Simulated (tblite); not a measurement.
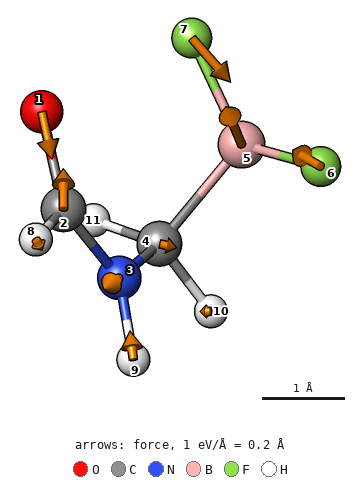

Starting geometry of C2H4BF2NO with the computed forces as orange arrows. A ball-and-stick model, seen from a free direction.

Method: tblite 0.8.0, GFN2-xTB geometry optimisation, gas phase. 

### Is this structure relaxed? If not, where do the atoms go?

It isn't relaxed: the largest force vector, on B5, is 4.48 eV/Å. The final displacements have little in common with the starting forces (cosine between the two patterns 0.30). The energy falls by 51.0 kcal/mol in 70 geometry steps. O1 moves most after the best rigid fit: 1.20 Å. By element the largest moves are O 1.20 Å, H 1.05 Å, B 0.66 Å, F 0.63 Å, N 0.34 Å, C 0.29 Å. Near-neighbour distances that change, for instance: O1–B5 2.972 → 1.645 Å, C2–B5 2.996 → 2.342 Å, C2–N3 1.398 → 1.308 Å, B5–F6 1.446 → 1.356 Å. New bonds form, among them: O1–B5 (2.97 → 1.65 Å). Bond angles that change, for instance: C2–N3–C4 124.2° → 112.8°, B5–C4–H10 105.6° → 113.3°, C2–N3–H9 117.0° → 124.4°. Among other motions, torsion angles change about N3–C4 by about 55°.

Run time: the GFN2-xTB geometry optimisation behind this (11 atoms in its input) needed 0.22 s of wall time on one thread of Arm Neoverse V2, with a peak memory of 0.18 GiB. The host was shared, so the time is rough.
